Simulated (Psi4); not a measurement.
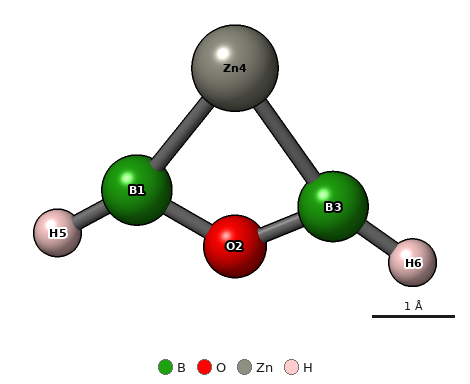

Figure 1. The structure as given in the input (ball-and-stick view, seen at a tilt; atoms are numbered from 1 in the order of the input). Sticks mark near contacts.

## ZnB₂H₂O: single-point calculation

System: ZnB₂H₂O.
Method: MP2/def2-TZVP, RHF (Psi4 1.11).

The geometry comes from this level: PBE0-D4/def2-TZVP.

Input (calc.py)
```python
import psi4

psi4.set_memory(1600000000)
psi4.set_num_threads(1)
psi4.set_output_file('b2h2ozn.out', False)

m = psi4.geometry("""
0 1
B     -0.627200     0.542100    -0.897500
O      0.285900     0.514800     0.146400
B      0.606500    -0.629100     0.862700
Zn    -0.811100    -1.552300    -0.460100
H     -0.822400     1.590100    -1.441800
H      1.410400    -0.529500     1.743900
units angstrom
symmetry c1
""")

options = {'basis': 'def2-TZVP', 'scf_type': 'df', 'num_frozen_docc': 8, 'basis_guess': True}
psi4.set_options(options)

E = psi4.energy("mp2", molecule=m)
print('E =', round(E, 9))
```

Hardware: 1 thread of AMD EPYC (Zen 5), 16 GiB of memory available, shared host.

Command:
```bash
python calc.py
```

The program's output
```
Psi4 1.11 release

  //>>>>>>>>>>>>>>>>>>>>>>>>>>>>>>>>>>>//
  //    Guess SCF, def2-sv_p_ Basis    //
  //<<<<<<<<<<<<<<<<<<<<<<<<<<<<<<<<<<<//

   => Loading Basis Set <=

    Name: DEF2-SV_P_
    Role: ORBITAL
    Keyword: BASIS

         ---------------------------------------------------------
                           SCF Castup computation
         ---------------------------------------------------------
                                   SCF
                              RHF Reference
                        1 Threads,   1525 MiB Core
         ---------------------------------------------------------

  ==> Geometry <==

    Molecular point group: c1
    Full point group: C1

    Geometry (in Angstrom), charge = 0, multiplicity = 1:

       Center              X                  Y                   Z               Mass
    ------------   -----------------  -----------------  -----------------  -----------------
         B           -0.175910736538     1.416411336448    -0.636329914737    11.009305360000
         O            0.737189263462     1.389111336448     0.407570085263    15.994914619570
         B            1.057789263462     0.245211336448     1.123870085263    11.009305360000
         ZN          -0.359810736538    -0.677988663552    -0.198929914737    63.929142010000
         H           -0.371110736538     2.464411336448    -1.180629914737     1.007825032230
         H            1.861689263462     0.344811336448     2.005070085263     1.007825032230

  Running in c1 symmetry.

  Rotational constants: A =      0.39319  B =      0.15518  C =      0.11127 [cm^-1]
  Rotational constants: A =  11787.47945  B =   4652.17481  C =   3335.67933 [MHz]
  Nuclear repulsion =  181.900182713959623

  Charge       = 0
  Multiplicity = 1
  Electrons    = 50
  Nalpha       = 25
  Nbeta        = 25

  ==> Algorithm <==

  SCF Algorithm Type is DF.
  DIIS enabled.
  MOM disabled.
  Fractional occupation disabled.
  Guess Type is SAD.
  Energy threshold   = 1.00e-08
  Density threshold  = 1.00e-08
  Integral threshold = 1.00e-12

  ==> Primary Basis <==

  Basis Set: DEF2-SV_P_
    Blend: DEF2-SV_P_
    Number of shells: 32
    Number of basis functions: 70
    Number of Cartesian functions: 75
    Spherical Harmonics?: true
    Max angular momentum: 2

   => Loading Basis Set <=

    Name: (DEF2-SV_P_ AUX)
    Role: JKFIT
    Keyword: DF_BASIS_SCF

  ==> Integral Setup <==

  DFHelper Memory: AOs need 0.023 GiB; user supplied 1.118 GiB.
  SCF_SUBTYPE=INCORE selected. In-core MEM_DF algorithm will be used.
  Using in-core AOs.

  ==> MemDFJK: Density-Fitted J/K Matrices <==

    J tasked:                   Yes
    K tasked:                   Yes
    wK tasked:                   No
    Memory [MiB]:              1144
    Algorithm:                 Core
    Schwarz Cutoff:           1E-12
    Mask sparsity (%):       0.6122
    Fitting Condition:        1E-10

   => Auxiliary Basis Set <=

  Basis Set: (DEF2-SV_P_ AUX)
    Blend: DEF2-UNIVERSAL-JKFIT
    Number of shells: 145
    Number of basis functions: 527
    Number of Cartesian functions: 688
    Spherical Harmonics?: true
    Max angular momentum: 6

  Minimum eigenvalue in the overlap matrix is 7.2069686879E-03.
  Reciprocal condition number of the overlap matrix is 1.4264061215E-03.
    Using symmetric orthogonalization.

  ==> Pre-Iterations <==

  SCF Guess: Superposition of Atomic Densities via on-the-fly atomic UHF (no occupation information).

   -------------------------
    Irrep   Nso     Nmo
   -------------------------
     A         70      70
   -------------------------
    Total      70      70
   -------------------------

  ==> Iterations <==

                           Total Energy        Delta E     RMS |[F,P]|

   @DF-RHF iter SAD: -1898.06551263261008   -1.89807e+03   0.00000e+00
   @DF-RHF iter   1: -1901.18588359097134   -3.12037e+00   2.99798e-02 DIIS/ADIIS
   @DF-RHF iter   2: -1874.10927827815294    2.70766e+01   1.13359e-01 ADIIS
   @DF-RHF iter   3: -1902.31358298486975   -2.82043e+01   2.11363e-02 DIIS/ADIIS
   @DF-RHF iter   4: -1902.80127464616589   -4.87692e-01   8.81448e-04 DIIS/ADIIS
   @DF-RHF iter   5: -1902.80511858787781   -3.84394e-03   3.23318e-04 DIIS/ADIIS
   @DF-RHF iter   6: -1902.80541999095840   -3.01403e-04   1.48959e-04 DIIS/ADIIS
   @DF-RHF iter   7: -1902.80548582057099   -6.58296e-05   2.63017e-05 DIIS
   @DF-RHF iter   8: -1902.80549047633895   -4.65577e-06   8.36383e-06 DIIS
   @DF-RHF iter   9: -1902.80549095737592   -4.81037e-07   2.50430e-06 DIIS
   @DF-RHF iter  10: -1902.80549101143765   -5.40617e-08   6.80441e-07 DIIS
   @DF-RHF iter  11: -1902.80549101691213   -5.47448e-09   1.62187e-07 DIIS
   @DF-RHF iter  12: -1902.80549101717202   -2.59888e-10   3.63181e-08 DIIS
   @DF-RHF iter  13: -1902.80549101717679   -4.77485e-12   4.31559e-09 DIIS
  Energy and wave function converged.

  ==> Post-Iterations <==

    Orbital Energies [Eh]
    ---------------------

    Doubly Occupied:

       1A   -353.295546     2A    -44.366027     3A    -38.942945
       4A    -38.942292     5A    -38.940392     6A    -20.575657
       7A     -7.632858     8A     -7.632825     9A     -5.648190
      10A     -3.856882    11A     -3.855160    12A     -3.849228
      13A     -1.355104    14A     -0.805665    15A     -0.804974
      16A     -0.801326    17A     -0.792175    18A     -0.790244
      19A     -0.771102    20A     -0.637053    21A     -0.574425
      22A     -0.556743    23A     -0.528455    24A     -0.346874
      25A     -0.284146

    Virtual:

      26A      0.030672    27A      0.096614    28A      0.100018
      29A      0.184233    30A      0.232722    31A      0.261292
      32A      0.322463    33A      0.325099    34A      0.340457
      35A      0.363968    36A      0.377505    37A      0.405846
      38A      0.494321    39A      0.522200    40A      0.533311
      41A      0.564103    42A      0.647871    43A      0.703678
      44A      0.790138    45A      0.958132    46A      0.959943
      47A      1.181955    48A      1.226292    49A      1.227836
      50A      1.253547    51A      1.300132    52A      1.312012
      53A      1.416309    54A      1.505910    55A      1.573710
      56A      1.588019    57A      1.620081    58A      1.727162
      59A      1.767650    60A      1.810177    61A      1.810671
      62A      1.925943    63A      1.937805    64A      2.151056
      65A      2.246661    66A      3.147653    67A      3.281175
      68A      3.297713    69A      3.688153    70A      3.694511

    Final Occupation by Irrep:
              A
    DOCC [    25 ]
    NA   [    25 ]
    NB   [    25 ]

  @DF-RHF Final Energy: -1902.80549101717679

   => Energetics <=

    Nuclear Repulsion Energy =            181.9001827139596230
    One-Electron Energy =               -3016.2387681747641182
    Two-Electron Energy =                 931.5330944436278742
    Total Energy =                      -1902.8054910171767915

Computation Completed

  //>>>>>>>>>>>>>>>>>>>>>>>>>>>>>>>>>>>//
  //                SCF                //
  //<<<<<<<<<<<<<<<<<<<<<<<<<<<<<<<<<<<//

   => Loading Basis Set <=

    Name: DEF2-TZVP
    Role: ORBITAL
    Keyword: BASIS

         ---------------------------------------------------------
                                   SCF
                              RHF Reference
                        1 Threads,   1525 MiB Core
         ---------------------------------------------------------

  ==> Geometry <==

    Molecular point group: c1
    Full point group: C1

    Geometry (in Angstrom), charge = 0, multiplicity = 1:

       Center              X                  Y                   Z               Mass
    ------------   -----------------  -----------------  -----------------  -----------------
         B           -0.175910736538     1.416411336448    -0.636329914737    11.009305360000
         O            0.737189263462     1.389111336448     0.407570085263    15.994914619570
         B            1.057789263462     0.245211336448     1.123870085263    11.009305360000
         ZN          -0.359810736538    -0.677988663552    -0.198929914737    63.929142010000
         H           -0.371110736538     2.464411336448    -1.180629914737     1.007825032230
         H            1.861689263462     0.344811336448     2.005070085263     1.007825032230

  Running in c1 symmetry.

  Rotational constants: A =      0.39319  B =      0.15518  C =      0.11127 [cm^-1]
  Rotational constants: A =  11787.47945  B =   4652.17481  C =   3335.67933 [MHz]
  Nuclear repulsion =  181.900182713959623

  Charge       = 0
  Multiplicity = 1
  Electrons    = 50
  Nalpha       = 25
  Nbeta        = 25

  ==> Algorithm <==

  SCF Algorithm Type is DF.
  DIIS enabled.
  MOM disabled.
  Fractional occupation disabled.
  Guess Type is SAD.
  Energy threshold   = 1.00e-08
  Density threshold  = 1.00e-08
  Integral threshold = 1.00e-12

  ==> Primary Basis <==

  Basis Set: DEF2-TZVP
    Blend: DEF2-TZVP
    Number of shells: 57
    Number of basis functions: 153
    Number of Cartesian functions: 175
    Spherical Harmonics?: true
    Max angular momentum: 3

   => Loading Basis Set <=

    Name: (DEF2-TZVP AUX)
    Role: JKFIT
    Keyword: DF_BASIS_SCF

  Computing basis projection from DEF2-SV_P_ to DEF2-TZVP

  ==> Integral Setup <==

  DFHelper Memory: AOs need 0.100 GiB; user supplied 1.118 GiB.
  SCF_SUBTYPE=INCORE selected. In-core MEM_DF algorithm will be used.
  Using in-core AOs.

  ==> MemDFJK: Density-Fitted J/K Matrices <==

    J tasked:                   Yes
    K tasked:                   Yes
    wK tasked:                   No
    Memory [MiB]:              1144
    Algorithm:                 Core
    Schwarz Cutoff:           1E-12
    Mask sparsity (%):       1.4695
    Fitting Condition:        1E-10

   => Auxiliary Basis Set <=

  Basis Set: (DEF2-TZVP AUX)
    Blend: DEF2-UNIVERSAL-JKFIT
    Number of shells: 145
    Number of basis functions: 527
    Number of Cartesian functions: 688
    Spherical Harmonics?: true
    Max angular momentum: 6

  Minimum eigenvalue in the overlap matrix is 3.1027284710E-04.
  Reciprocal condition number of the overlap matrix is 4.1058048591E-05.
    Using symmetric orthogonalization.

  ==> Pre-Iterations <==

  SCF Guess: Orbitals guess was supplied from a previous computation.

   -------------------------
    Irrep   Nso     Nmo
   -------------------------
     A        153     153
   -------------------------
    Total     153     153
   -------------------------

  ==> Iterations <==

                           Total Energy        Delta E     RMS |[F,P]|

   @DF-RHF iter   0: -1903.10811956625730   -1.90311e+03   1.15192e-02
   @DF-RHF iter   1: -1903.19995797262641   -9.18384e-02   3.67606e-04 DIIS/ADIIS
   @DF-RHF iter   2: -1903.20085821066709   -9.00238e-04   1.73542e-04 DIIS/ADIIS
   @DF-RHF iter   3: -1903.20097154312839   -1.13332e-04   1.06967e-04 DIIS/ADIIS
   @DF-RHF iter   4: -1903.20101519318951   -4.36501e-05   8.91705e-06 DIIS
   @DF-RHF iter   5: -1903.20101754352527   -2.35034e-06   5.25409e-06 DIIS
   @DF-RHF iter   6: -1903.20101799936060   -4.55835e-07   1.20253e-06 DIIS
   @DF-RHF iter   7: -1903.20101806281218   -6.34516e-08   4.15436e-07 DIIS
   @DF-RHF iter   8: -1903.20101807024275   -7.43057e-09   1.40212e-07 DIIS
   @DF-RHF iter   9: -1903.20101807135188   -1.10913e-09   5.17465e-08 DIIS
   @DF-RHF iter  10: -1903.20101807146784   -1.15961e-10   9.89857e-09 DIIS
  Energy and wave function converged.

  ==> Post-Iterations <==

    Orbital Energies [Eh]
    ---------------------

    Doubly Occupied:

       1A   -353.322555     2A    -44.382513     3A    -38.947336
       4A    -38.946658     5A    -38.944601     6A    -20.583450
       7A     -7.632879     8A     -7.632861     9A     -5.658920
      10A     -3.865190    11A     -3.863791    12A     -3.858730
      13A     -1.374882    14A     -0.813757    15A     -0.813738
      16A     -0.809391    17A     -0.800186    18A     -0.798519
      19A     -0.776155    20A     -0.640757    21A     -0.582755
      22A     -0.558822    23A     -0.531971    24A     -0.350488
      25A     -0.287416

    Virtual:

      26A      0.019957    27A      0.040740    28A      0.086364
      29A      0.107276    30A      0.120158    31A      0.146544
      32A      0.159380    33A      0.177840    34A      0.179785
      35A      0.233148    36A      0.233734    37A      0.270062
      38A      0.294037    39A      0.299901    40A      0.316311
      41A      0.330465    42A      0.342703    43A      0.348579
      44A      0.389969    45A      0.410321    46A      0.417269
      47A      0.446622    48A      0.450930    49A      0.489348
      50A      0.560572    51A      0.563751    52A      0.583551
      53A      0.634966    54A      0.681176    55A      0.681450
      56A      0.690924    57A      0.699540    58A      0.743657
      59A      0.763758    60A      0.780118    61A      0.812839
      62A      0.863757    63A      0.934294    64A      0.952417
      65A      0.987627    66A      0.990606    67A      1.043448
      68A      1.087897    69A      1.088183    70A      1.155135
      71A      1.193471    72A      1.194037    73A      1.265629
      74A      1.399700    75A      1.429314    76A      1.433963
      77A      1.450167    78A      1.494681    79A      1.536900
      80A      1.682866    81A      1.706919    82A      1.754172
      83A      1.796786    84A      1.912023    85A      1.951035
      86A      1.965427    87A      1.966175    88A      2.021388
      89A      2.022702    90A      2.078573    91A      2.082627
      92A      2.091767    93A      2.113674    94A      2.116502
      95A      2.143020    96A      2.194122    97A      2.195250
      98A      2.257936    99A      2.280776   100A      2.293665
     101A      2.317297   102A      2.327346   103A      2.361295
     104A      2.451001   105A      2.574627   106A      2.666662
     107A      2.710833   108A      2.754067   109A      2.767174
     110A      2.786978   111A      2.805970   112A      2.887439
     113A      3.066740   114A      3.089546   115A      3.094215
     116A      3.126684   117A      3.198052   118A      3.290260
     119A      3.384634   120A      3.411350   121A      3.496802
     122A      3.731419   123A      3.891427   124A      4.008283
     125A      4.191519   126A      4.729186   127A      5.422899
     128A      5.455657   129A      5.456240   130A      5.639354
     131A      5.656934   132A      5.688791   133A      5.726546
     134A      5.942983   135A      6.023038   136A      6.105762
     137A      6.334668   138A      6.398041   139A      7.047343
     140A      7.067934   141A      7.070826   142A      7.073144
     143A      7.078899   144A      7.113275   145A      7.123866
     146A      7.157809   147A      7.206637   148A      7.323989
     149A      7.534682   150A      7.624321   151A     15.352011
     152A     15.522523   153A     45.173618

    Final Occupation by Irrep:
              A
    DOCC [    25 ]
    NA   [    25 ]
    NB   [    25 ]

  @DF-RHF Final Energy: -1903.20101807146784

   => Energetics <=

    Nuclear Repulsion Energy =            181.9001827139596230
    One-Electron Energy =               -3016.6457608128303036
    Two-Electron Energy =                 931.5445600274027811
    Total Energy =                      -1903.2010180714678427

Computation Completed

Properties will be evaluated at   0.000000,   0.000000,   0.000000 [a0]

Properties computed using the SCF density matrix

 Multipole Moments:

 ------------------------------------------------------------------------------------
     Multipole            Electronic (a.u.)      Nuclear  (a.u.)        Total (a.u.)
 ------------------------------------------------------------------------------------

 L = 1.  Multiply by 2.5417464519 to convert [e a0] to [Debye]
 Dipole X            :         -2.3706414            1.8957037           -0.4749378
 Dipole Y            :         -4.4676690            3.5726535           -0.8950155
 Dipole Z            :         -1.3109959            1.0484281           -0.2625678
 Magnitude           :                                                    1.0466902

 ------------------------------------------------------------------------------------

	total time  =          3 seconds =       0.05 minutes

  //>>>>>>>>>>>>>>>>>>>>>>>>>>>>>>>>>>>//
  //               DFMP2               //
  //<<<<<<<<<<<<<<<<<<<<<<<<<<<<<<<<<<<//

   => Loading Basis Set <=

    Name: (DEF2-TZVP AUX)
    Role: RIFIT
    Keyword: DF_BASIS_MP2

	 --------------------------------------------------------
	                          DF-MP2
	      2nd-Order Density-Fitted Moller-Plesset Theory
	              RMP2 Wavefunction,   1 Threads

	 --------------------------------------------------------

   => Auxiliary Basis Set <=

  Basis Set: (DEF2-TZVP AUX)
    Blend: DEF2-TZVP-RI
    Number of shells: 119
    Number of basis functions: 443
    Number of Cartesian functions: 578
    Spherical Harmonics?: true
    Max angular momentum: 5

	 --------------------------------------------------------
	                 NBF =   153, NAUX =   443
	 --------------------------------------------------------
	   CLASS    FOCC     OCC    AOCC    AVIR     VIR    FVIR
	   PAIRS       8      25      17     128     128       0
	 --------------------------------------------------------

	-----------------------------------------------------------
	 ==================> DF-MP2 Energies <====================
	-----------------------------------------------------------
	 Reference Energy          =   -1903.2010180714678427 [Eh]
	 Singles Energy            =      -0.0000000000000000 [Eh]
	 Same-Spin Energy          =      -0.3331281492153937 [Eh]
	 Opposite-Spin Energy      =      -0.7565909198416692 [Eh]
	 Correlation Energy        =      -1.0897190690570628 [Eh]
	 Total Energy              =   -1904.2907371405249251 [Eh]
	-----------------------------------------------------------
	 ================> DF-SCS-MP2 Energies <==================
	-----------------------------------------------------------
	 SCS Same-Spin Scale       =       0.3333333333333333 [-]
	 SCS Opposite-Spin Scale   =       1.2000000000000000 [-]
	 SCS Same-Spin Energy      =      -0.1110427164051312 [Eh]
	 SCS Opposite-Spin Energy  =      -0.9079091038100029 [Eh]
	 SCS Correlation Energy    =      -1.0189518202151342 [Eh]
	 SCS Total Energy          =   -1904.2199698916829220 [Eh]
	-----------------------------------------------------------

	total time  =          0 seconds =       0.00 minutes
```

Standard output
```
E = -1904.290737141
```

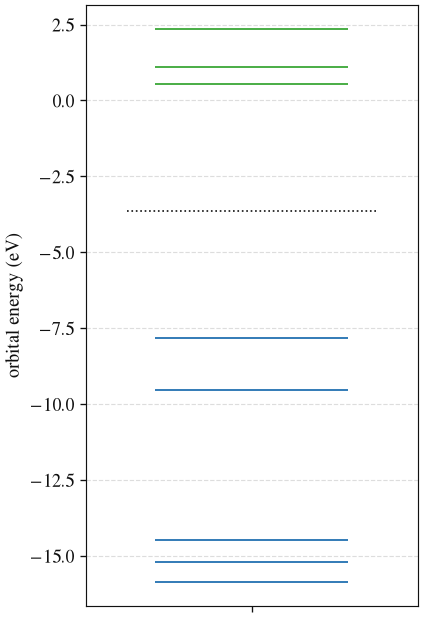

Figure 2. Orbital energies near the frontier (SCF reference); the dotted line parts filled from empty levels, and levels within 0.02 eV of each other stand side by side. Highest filled −7.82 eV, lowest empty 0.54 eV, 8.36 eV apart.

Results in brief

- outcome: converged
- total energy: −1904.290737 hartree
- SCF energy: −1903.201018 hartree
- MP2 energy: −1904.290737 hartree
- correlation energy: −1.089719 hartree
- basis functions: 153
- HOMO of the SCF reference: −7.82 eV
- LUMO of the SCF reference: 0.54 eV
- wall time: 3.9 s
- peak memory: 0.35 GiB
